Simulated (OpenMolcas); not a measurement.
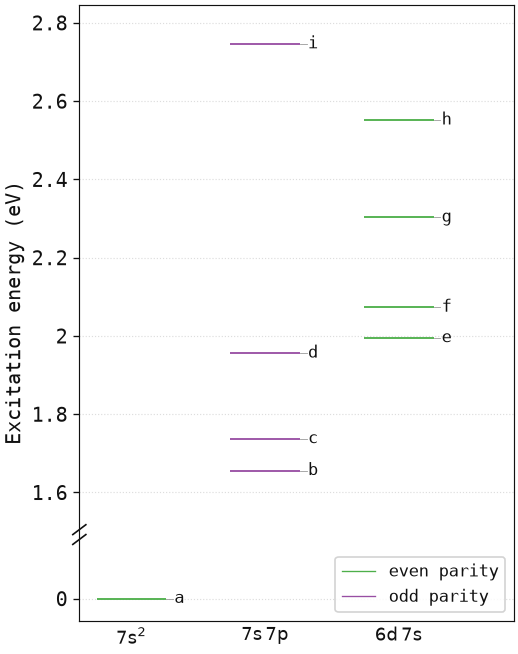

**Figure 1.** The lowest computed levels of neutral radium, 9 of them lettered. a: 7s² ¹S₀ at 0; b: 7s 7p ³P°₀ at 1.66 eV; c: 7s 7p ³P°₁ at 1.74 eV; d: 7s 7p ³P°₂ at 1.96 eV; e: 6d 7s ³D₁ at 1.99 eV; f: 6d 7s ³D₂ at 2.07 eV; g: 6d 7s ³D₃ at 2.30 eV; h: 6d 7s ¹D₂ at 2.55 eV; i: 7s 7p ¹P°₁ at 2.75 eV.

**Multiconfigurational calculation, with input and output: Ra**

Ra. Computed at this level: state-averaged SS-CASPT2, IPEA shift 0.5, imaginary shift 0.25 hartree, closed shells 5d 6s 6p correlated, active space 2 electrons in the shells 6d 7s 7p, basis ANO-RCC-VDZP, DKH2 scalar Hamiltonian, spin-orbit coupling by RASSI with atomic mean-field integrals (OpenMolcas).

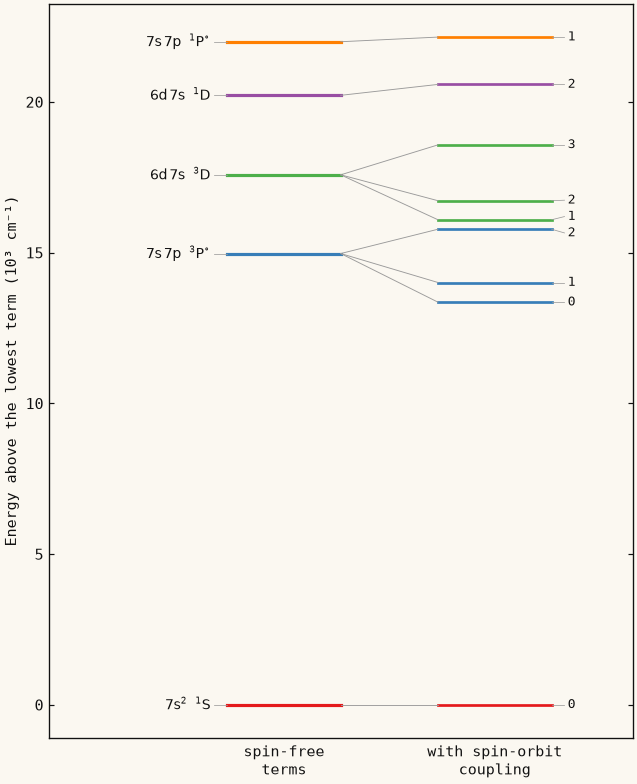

**Figure 2.** Terms of the Ra atom without and with spin-orbit coupling; numbers at the right are J. 7s² ¹S (at 0) gives the one level J = 0; 7s 7p ³P° (at 15,000 cm⁻¹) splits over 2,420 cm⁻¹ into J = 0, 1, 2 from the bottom up (normal); 6d 7s ³D (at 17,600 cm⁻¹) splits over 2,490 cm⁻¹ into J = 1, 2, 3 from the bottom up (normal); 6d 7s ¹D (at 20,200 cm⁻¹) gives the one level J = 2; 7s 7p ¹P° (at 22,000 cm⁻¹) gives the one level J = 1. The ground level lies 0 below the lowest term.

Input and output of the run follow.

**Input file**
```
&GATEWAY
Coord
1

Ra 0.0 0.0 0.0
Basis=ANO-RCC-VDZP
Group=XYZ
NoMove
AngMom=0.0 0.0 0.0
AMFI
&SEWARD
&RASSCF
FileOrb=start.orb
Symmetry=1
Spin=3
nActEl=2 0 0
Inactive=21 22
Ras2=6 3
CIRoot=15 15 1
SDav=18
CIMx=300
Iter=120 100
PrWF=0.3
OrbListing=Nothing
MaxOrb=0
Atom
>>> COPY $Project.JobIph JOB001
&RASSCF
FileOrb=start.orb
Symmetry=1
Spin=1
nActEl=2 0 0
Inactive=21 22
Ras2=6 3
CIRoot=27 27 1
SDav=27
CIMx=300
Iter=120 100
PrWF=0.3
OrbListing=Nothing
MaxOrb=0
Atom
CIOnly
>>> COPY $Project.JobIph JOB002
&RASSCF
FileOrb=start.orb
Symmetry=2
Spin=3
nActEl=2 0 0
Inactive=21 22
Ras2=6 3
CIRoot=3 3 1
SDav=18
CIMx=300
Iter=120 100
PrWF=0.3
OrbListing=Nothing
MaxOrb=0
Atom
>>> COPY $Project.JobIph JOB003
&RASSCF
FileOrb=start.orb
Symmetry=2
Spin=1
nActEl=2 0 0
Inactive=21 22
Ras2=6 3
CIRoot=18 18 1
SDav=18
CIMx=300
Iter=120 100
PrWF=0.3
OrbListing=Nothing
MaxOrb=0
Atom
CIOnly
>>> COPY $Project.JobIph JOB004
&RASSI
NrOfJobIphs=4 5 6 3 3
1 2 3 4 5
1 2 3 4 5 6
1 2 3
1 2 3
IphNames
JOB001
JOB002
JOB003
JOB004
EJob
SpinOrbit
DIPRint=1.0
SOCoupling=1000.0
Subsets=2
MEES
Property=10
'ANGMOM' 1 'ANGMOM' 2 'ANGMOM' 3 'MLTPL  1' 1 'MLTPL  1' 2 'MLTPL  1' 3
'AMFI' 1 'AMFI' 2 'AMFI' 3 'MLTPL  2' 6
SOProperty=3
'ANGMOM' 1 'ANGMOM' 2 'ANGMOM' 3
>>> COPY JOB001 $Project.JobIph
&CASPT2
Multistate=5 1 2 3 4 5
Frozen=15 19
IPEA=0.5
Imaginary=0.25
MaxIter=60
WThr=0.0 0.3 0.05
PrWF=0.5
NoMix
>>> COPY JOB002 $Project.JobIph
&CASPT2
Multistate=6 1 2 3 4 5 6
Frozen=15 19
IPEA=0.5
Imaginary=0.25
MaxIter=60
WThr=0.0 0.3 0.05
PrWF=0.5
NoMix
>>> COPY JOB003 $Project.JobIph
&CASPT2
Multistate=3 1 2 3
Frozen=15 19
IPEA=0.5
Imaginary=0.25
MaxIter=60
WThr=0.0 0.3 0.05
PrWF=0.5
NoMix
>>> COPY JOB004 $Project.JobIph
&CASPT2
Multistate=3 1 2 3
Frozen=15 19
IPEA=0.5
Imaginary=0.25
MaxIter=60
WThr=0.0 0.3 0.05
PrWF=0.5
NoMix
```

The file start.orb holds starting orbitals from an earlier step. A driver script formed the levels outside the program, from RASSI's spin-orbit matrix and the CASPT2 energies (for multi-state variants, the effective Hamiltonian), averaged over the components of each term or state. The log and the time are those of the CASPT2 step.

Command:
```bash
OMP_NUM_THREADS=1 MOLCAS_MEM=2252 MOLCAS_PROJECT=a pymolcas a.inp > a.log  # once for each step of the input, in one work folder
```

**The program's output (extracts)**
```
--- CASPT2 ---
Orbital specifications:
      -----------------------

      Symmetry species                           1   2
                                                ag  au
      Frozen orbitals                           15  19
      Inactive orbitals                          6   3
      Active orbitals                            6   3
      Secondary orbitals                        10  10
      Deleted orbitals                           0   0
      Number of basis functions                 37  35
Type of calculation                        MS-CASPT2
      Fock operator                              state-specific
      IPEA shift                                 0.50
      Real shift                                 0.00
      Imaginary shift                            0.25
      The input orbitals will be transformed to quasi-canonical
Reference energy:      -24947.7074570596
      E2 (Non-variational):      -0.1027141275
      Shift correction:          -0.0011763138
      E2 (Variational):          -0.1038904413
      Total energy:          -24947.8113475009
      Residual norm:              0.0000001294
      Reference weight:           0.96260
      Contributions to the CASPT2 correlation energy
      Active & Virtual Only:         -0.0011616746
      One Inactive Excited:          -0.0208703936
      Two Inactive Excited:          -0.0806820593
Reference energy:      -24947.7074570596
      E2 (Non-variational):      -0.1027122191
      Shift correction:          -0.0011762878
      E2 (Variational):          -0.1038885069
      Total energy:          -24947.8113455664
      Residual norm:              0.0000001291
      Reference weight:           0.96260
      Contributions to the CASPT2 correlation energy
      Active & Virtual Only:         -0.0011616718
      One Inactive Excited:          -0.0208688109
      Two Inactive Excited:          -0.0806817363
::    CASPT2 Root  1     Total energy: -24947.81134750
::    CASPT2 Root  2     Total energy: -24947.81134557
::    CASPT2 Root  3     Total energy: -24947.81134578
::    CASPT2 Root  4     Total energy: -24947.81134794
::    CASPT2 Root  5     Total energy: -24947.81134722
::    MS-CASPT2 Root  1     Total energy: -24947.81134821
::    MS-CASPT2 Root  2     Total energy: -24947.81134748
::    MS-CASPT2 Root  3     Total energy: -24947.81134720
::    MS-CASPT2 Root  4     Total energy: -24947.81134564
::    MS-CASPT2 Root  5     Total energy: -24947.81134547
--- CASPT2 ---
Orbital specifications:
      -----------------------

      Symmetry species                           1   2
                                                ag  au
      Frozen orbitals                           15  19
      Inactive orbitals                          6   3
      Active orbitals                            6   3
      Secondary orbitals                        10  10
      Deleted orbitals                           0   0
      Number of basis functions                 37  35
Type of calculation                        MS-CASPT2
      Fock operator                              state-specific
      IPEA shift                                 0.50
      Real shift                                 0.00
      Imaginary shift                            0.25
      The input orbitals will be transformed to quasi-canonical
Reference energy:      -24947.7839406045
      E2 (Non-variational):      -0.1062273748
      Shift correction:          -0.0012823197
      E2 (Variational):          -0.1075096945
      Total energy:          -24947.8914502990
      Residual norm:              0.0000002577
      Reference weight:           0.96086
      Contributions to the CASPT2 correlation energy
      Active & Virtual Only:         -0.0014533214
      One Inactive Excited:          -0.0198448051
      Two Inactive Excited:          -0.0849292483
Reference energy:      -24947.6965330611
      E2 (Non-variational):      -0.1013932701
      Shift correction:          -0.0013028035
      E2 (Variational):          -0.1026960735
      Total energy:          -24947.7992291346
      Residual norm:              0.0000004291
      Reference weight:           0.96249
      Contributions to the CASPT2 correlation energy
      Active & Virtual Only:         -0.0021785073
      One Inactive Excited:          -0.0184729040
      Two Inactive Excited:          -0.0807418587
::    CASPT2 Root  1     Total energy: -24947.89145030
::    CASPT2 Root  2     Total energy: -24947.79922913
::    CASPT2 Root  3     Total energy: -24947.79928498
::    CASPT2 Root  4     Total energy: -24947.79923660
::    CASPT2 Root  5     Total energy: -24947.79951508
::    CASPT2 Root  6     Total energy: -24947.79937451
::    MS-CASPT2 Root  1     Total energy: -24947.89145150
::    MS-CASPT2 Root  2     Total energy: -24947.79956560
::    MS-CASPT2 Root  3     Total energy: -24947.79953359
::    MS-CASPT2 Root  4     Total energy: -24947.79928874
::    MS-CASPT2 Root  5     Total energy: -24947.79921944
::    MS-CASPT2 Root  6     Total energy: -24947.79903175
--- CASPT2 ---
Orbital specifications:
      -----------------------

      Symmetry species                           1   2
                                                ag  au
      Frozen orbitals                           15  19
      Inactive orbitals                          6   3
      Active orbitals                            6   3
      Secondary orbitals                        10  10
      Deleted orbitals                           0   0
      Number of basis functions                 37  35
Type of calculation                        MS-CASPT2
      Fock operator                              state-specific
      IPEA shift                                 0.50
      Real shift                                 0.00
      Imaginary shift                            0.25
      The input orbitals will be transformed to quasi-canonical
Reference energy:      -24947.7284056280
      E2 (Non-variational):      -0.0939009491
      Shift correction:          -0.0009381597
      E2 (Variational):          -0.0948391088
      Total energy:          -24947.8232447368
      Residual norm:              0.0000000308
      Reference weight:           0.96752
      Contributions to the CASPT2 correlation energy
      Active & Virtual Only:         -0.0002823626
      One Inactive Excited:          -0.0108711514
      Two Inactive Excited:          -0.0827474351
Reference energy:      -24947.7284056280
      E2 (Non-variational):      -0.0939009597
      Shift correction:          -0.0009381609
      E2 (Variational):          -0.0948391206
      Total energy:          -24947.8232447485
      Residual norm:              0.0000000308
      Reference weight:           0.96752
      Contributions to the CASPT2 correlation energy
      Active & Virtual Only:         -0.0002823628
      One Inactive Excited:          -0.0108711618
      Two Inactive Excited:          -0.0827474351
::    CASPT2 Root  1     Total energy: -24947.82324474
::    CASPT2 Root  2     Total energy: -24947.82324475
::    CASPT2 Root  3     Total energy: -24947.82324474
::    MS-CASPT2 Root  1     Total energy: -24947.82324475
::    MS-CASPT2 Root  2     Total energy: -24947.82324474
::    MS-CASPT2 Root  3     Total energy: -24947.82324474
--- CASPT2 ---
Orbital specifications:
      -----------------------

      Symmetry species                           1   2
                                                ag  au
      Frozen orbitals                           15  19
      Inactive orbitals                          6   3
      Active orbitals                            6   3
      Secondary orbitals                        10  10
      Deleted orbitals                           0   0
      Number of basis functions                 37  35
Type of calculation                        MS-CASPT2
      Fock operator                              state-specific
      IPEA shift                                 0.50
      Real shift                                 0.00
      Imaginary shift                            0.25
      The input orbitals will be transformed to quasi-canonical
Reference energy:      -24947.6920246180
      E2 (Non-variational):      -0.0978516054
      Shift correction:          -0.0013520918
      E2 (Variational):          -0.0992036972
      Total energy:          -24947.7912283153
      Residual norm:              0.0000000961
      Reference weight:           0.96347
      Contributions to the CASPT2 correlation energy
      Active & Virtual Only:         -0.0010488966
      One Inactive Excited:          -0.0149410354
      Two Inactive Excited:          -0.0818616735
Reference energy:      -24947.6920246180
      E2 (Non-variational):      -0.0978515644
      Shift correction:          -0.0013520855
      E2 (Variational):          -0.0992036499
      Total energy:          -24947.7912282679
      Residual norm:              0.0000000961
      Reference weight:           0.96347
      Contributions to the CASPT2 correlation energy
      Active & Virtual Only:         -0.0010488953
      One Inactive Excited:          -0.0149409955
      Two Inactive Excited:          -0.0818616737
::    CASPT2 Root  1     Total energy: -24947.79122832
::    CASPT2 Root  2     Total energy: -24947.79122827
::    CASPT2 Root  3     Total energy: -24947.79122815
::    MS-CASPT2 Root  1     Total energy: -24947.79122832
::    MS-CASPT2 Root  2     Total energy: -24947.79122827
::    MS-CASPT2 Root  3     Total energy: -24947.79122815
```

**Spin-orbit levels, grouped by J and assigned**

```tsv
Configuration	Level	E (cm⁻¹)	LS purity (%)	Landé g
7s²	¹S₀	0	100	–
7s 7p	³P°₀	13,360	100	–
7s 7p	³P°₁	14,010	98	1.492
7s 7p	³P°₂	15,780	100	1.501
6d 7s	³D₁	16,090	100	0.499
6d 7s	³D₂	16,720	91	1.151
6d 7s	³D₃	18,570	100	1.334
6d 7s	¹D₂	20,580	91	1.016
7s 7p	¹P°₁	22,150	98	1.009
```

**Key numbers**

| quantity | value |
| --- | --- |
| outcome | converged |
| lowest level | 7s² ¹S₀ |
| first excited level | 7s 7p ³P°₀, 13,356 cm⁻¹ (measured: 13,078) |
| energy of the lowest spin-free term | −24947.89145 hartree |
| energy of the lowest spin-orbit level | −24947.89145 hartree |
| CASPT2 correlation energy | −0.1075 hartree |
| largest spread among components of a term | 62.8 cm⁻¹ |
| lowest reference weight | 0.961 |
| hardware | 1 thread of Arm Neoverse V1, 24 GiB of memory available, shared host |
| wall time | 7.8 s |

**Notes**

Against measured levels the run misses widely: 6d1 7s1 3D J = 3 comes out at 18,575 cm⁻¹ where 14,707 cm⁻¹ is measured. The components of ¹D, which symmetry makes degenerate, are split by 63 cm⁻¹ in CASPT2. This is an artefact; the levels of such states rest on averages and are uncertain by about as much. The run is of multi-state type; this report uses its single-state energies. Caveats: single d shell misplaces d against s configurations; only configurations of the active space are included; spin-free states above about 30,000 cm⁻¹ are left out of the spin-orbit step.
